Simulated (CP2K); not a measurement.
# Near-edge X-ray absorption of vinylacetonitrile by TDDFT, part 3 of 3

Where do the core excitations of vinylacetonitrile lie (C K edge), and which settings decide that?

CP2K 2026.2; core excitations of vinylacetonitrile by linear-response TDDFT with core-valence separation.

So far. Step 5 (Another basis, C K edge): Against PBEh(45%) in aug-cc-pVDZ, the leading lines move by -0.34 eV (C1, to 280.62), -0.35 eV (C2, to 281.00), -0.12 eV (C3, to 285.05) and -0.32 eV (C4, to 282.22); the strength of C1's goes from 0.0514 to 0.0545. The next line of C1 over the strength cut lies 4.12 eV higher, against 3.32. Step 6 (Full TDDFT, C K edge): Against PBEh(45%) in aug-cc-pVDZ, the leading lines stay where they were.

## Step 7: Another input, C K edge

Level of this step: core excitations by linear-response TDDFT with core-valence separation, all-electron GAPW, PBEh(45%) (CP2K).

In this try the input is made faulty on purpose, to show what that does.

The input, run.inp:

```
&GLOBAL
  PROJECT mol
  RUN_TYPE ENERGY
  PRINT_LEVEL LOW
  PREFERRED_DIAG_LIBRARY SCALAPACK
&END GLOBAL
&FORCE_EVAL
  &DFT
    BASIS_SET_FILE_NAME EMSL_BASIS_SETS
    POTENTIAL_FILE_NAME POTENTIAL
    AUTO_BASIS RI_XAS MEDIUM
    CHARGE 0
    &MGRID
      CUTOFF 300
      REL_CUTOFF 50
      NGRIDS 5
    &END MGRID
    &QS
      METHOD GAPW
    &END QS
    &POISSON
      PERIODIC NONE
      PSOLVER WAVELET
    &END POISSON
    &SCF
      SCF_GUESS ATOMIC
      EPS_SCF 1.0E-07
      MAX_SCF 3
    &END SCF
    &XC
      &XC_FUNCTIONAL
        &HYB_GGA_XC_PBEH
          _BETA 0.45
        &END HYB_GGA_XC_PBEH
      &END XC_FUNCTIONAL
      &HF
        FRACTION 0.45
        &MEMORY
          MAX_MEMORY 4800
        &END MEMORY
      &END HF
    &END XC
    &XAS_TDP
      &DONOR_STATES
        DEFINE_EXCITED BY_INDEX
        ATOM_LIST 1 2 3 4
        STATE_TYPES 1s 1s 1s 1s
        N_SEARCH 5
        LOCALIZE
      &END DONOR_STATES
      TAMM_DANCOFF T
      N_EXCITED 30
      GRID C 150 200
      &KERNEL
        RI_REGION 3
        &XC_FUNCTIONAL
          &HYB_GGA_XC_PBEH
            _BETA 0.45
          &END HYB_GGA_XC_PBEH
        &END XC_FUNCTIONAL
        &EXACT_EXCHANGE
          FRACTION 0.45
        &END EXACT_EXCHANGE
      &END KERNEL
    &END XAS_TDP
    &LOCALIZE
    &END LOCALIZE
  &END DFT
  &SUBSYS
    &CELL
      ABC 13 13 13
      PERIODIC NONE
    &END CELL
    &TOPOLOGY
      &CENTER_COORDINATES
      &END CENTER_COORDINATES
    &END TOPOLOGY
    &COORD
      C    -1.480406   -0.817722   -0.042727
      C    -0.371817   -0.271181   -0.545114
      C     0.871479    0.022144    0.266015
      C     1.237566    1.439144    0.223940
      N     1.513167    2.569155    0.172911
      H    -2.343921   -1.018615   -0.676349
      H    -1.566824   -1.082402    1.012753
      H    -0.319433   -0.006518   -1.603361
      H     1.727888   -0.554616   -0.122845
      H     0.732301   -0.279389    1.314778
    &END COORD
    &KIND C
      BASIS_SET aug-cc-pVDZ
      POTENTIAL ALL
    &END KIND
    &KIND N
      BASIS_SET aug-cc-pVDZ
      POTENTIAL ALL
    &END KIND
    &KIND H
      BASIS_SET aug-cc-pVDZ
      POTENTIAL ALL
    &END KIND
  &END SUBSYS
&END FORCE_EVAL
```

On the command line:

```console
$ OMP_NUM_THREADS=2 cp2k.psmp -i run.inp -o run.out
```

Numbers of over 12 decimals in the logs are rounded to 6 here.

The log of the run:

```text
[banner, memory and clock lines left out]
 [... set-up lines ...]
 [... banner ...]
 TOTAL NUMBERS AND MAXIMUM NUMBERS
  Total number of            - Atomic kinds:                                   3
                             - Atoms:                                         10
                             - Shell sets:                                    65
                             - Shells:                                        70
                             - Primitive Cartesian functions:                120
                             - Cartesian basis functions:                    170
                             - Spherical basis functions:                    160
  Maximum angular momentum of the orbital basis functions:                     2
 SCF PARAMETERS         Density guess:                                    ATOMIC
                        max_scf:                                               3
                        max_scf_history:                                       0
                        max_diis:                                              4
                        eps_scf:                                        1.00E-07
                        eps_scf_history:                                0.00E+00
                        eps_diis:                                       1.00E-01
                        eps_eigval:                                     1.00E-05
                        level_shift [a.u.]:                             0.000000
                        Mixing method:                           DIRECT_P_MIXING
                        No outer SCF
 Extrapolation method: initial_guess
 Number of electrons:                                                         36
 Number of occupied orbitals:                                                 18
 Number of molecular orbitals:                                                18
 Number of orbital functions:                                                160
 Number of independent orbital functions:                                    160
 SCF WAVEFUNCTION OPTIMIZATION
  Step     Update method      Time    Convergence         Total energy    Change
     1 P_Mix/Diag. 0.40E+00    9.5     0.67251016      -211.0251903342 -2.11E+02
     2 P_Mix/Diag. 0.40E+00    2.2     0.46613408      -210.4107184991  6.14E-01
     3 P_Mix/Diag. 0.40E+00    2.2     0.25201524      -210.1511014061  2.60E-01
  Leaving inner SCF loop after reaching     3 steps.
  Electronic density on regular grids:        -26.7120306954        9.2879693046
  Core density on regular grids:               36.0000000000       -0.0000000000
  Hard and soft densities (Lebedev):         -190.9878821164     -181.6999125977
  Total Rho_soft + Rho1_hard - Rho1_soft      -36.0000002141
  Total charge density (r-space):              -0.0000002141
  Total Rho_soft + Rho0_soft (g-space):        -0.0000002655
  Overlap energy of the core charge distribution:               3.16963e-05
  Self energy of the core charge distribution:               -171.302933
  Core Hamiltonian energy:                                    -35.490746
  Hartree energy:                                              67.556316
  Exchange-correlation energy:                                 -6.724004
  Hartree-Fock Exchange energy:                               -12.917320
  GAPW| Exc from hard and soft atomic rho1:                   -10.236028
  GAPW| local Eh = 1 center integrals:                        -41.036418
  Total energy:                                              -210.151101
 *******************************************************************************
 *   ___                                                                       *
 *  /   \                                                                      *
 * [ABORT]                                                                     *
 *  \___/     SCF run NOT converged. To continue the calculation regardless,   *
 *    |             please set the keyword IGNORE_CONVERGENCE_FAILURE.         *
 *  O/|                                                                        *
 * /| |                                                                        *
 * / \                                                            qs_scf.F:702 *
 *******************************************************************************
```

Run time: 16 s. Hardware: 2 threads of Arm Neoverse V1, shared host; peak memory 1.5 GiB.

No converged result was reached; the numbers in the log don't describe the system.

The fault put into the input: the SCF is cut at three steps.

## Step 8: The C K edge level by level

```tsv
level	exact exchange (%)	C1 (eV)	C2 (eV)	C3 (eV)	C4 (eV)
PBEh(45%)	45	280.96	281.35	285.17*	282.54
PBEh(45%) + GW2X	45	287.18	287.26	291.38*	289.16
```

Leading lines; a star marks one with a weaker line over the strength cut below it.

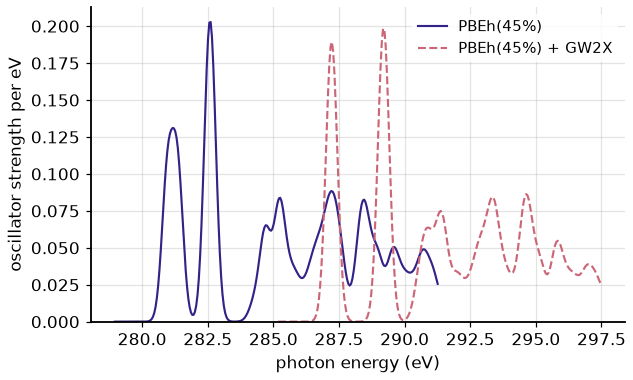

The spectrum at each level.

## Step 9: What came out

```json
{"C 1s ionisation energy, PBEh(45%) + GW2X": "C1 292.68, C2 292.84, C3 293.85 and C4 293.88 eV", "C K edge, leading lines, PBEh(45%) + GW2X": "C1 287.18 eV, C2 287.26 eV, C3 291.38 eV and C4 289.16 eV"}
```

At PBEh(45%) + GW2X the leading lines run from C1 (bonded to C and 2 H) to C3 (bonded to 2 C and 2 H) over 4.20 eV. Not shown: BHandHLYP + GW2X at the C K edge and BHandHLYP at the C K edge, which gave a spurious low root or one that runs against the share of exact exchange. Lines are vertical, at one geometry, with no vibrational structure. GW2X ionisation energies and lines can be off by 1 to 2 eV either way, and a good line position may hide errors that cancel. These values hold no scalar relativity, about 0.1 eV for C 1s. Rydberg lines, and the discretised continuum above threshold, depend on the basis and the box.

[Banner, clock and machine lines of the logs are left out without a mark of their own.]

[Logs are printed without paths, hosts, clocks, repeated set-up lines and the standing remarks that a program may print on its own settings, such as how far it seeks lower states.]

[Hosts, paths, dates, database ids (printed as entryN), source tags and the programs' standing remarks are cut or masked in the printed files.]
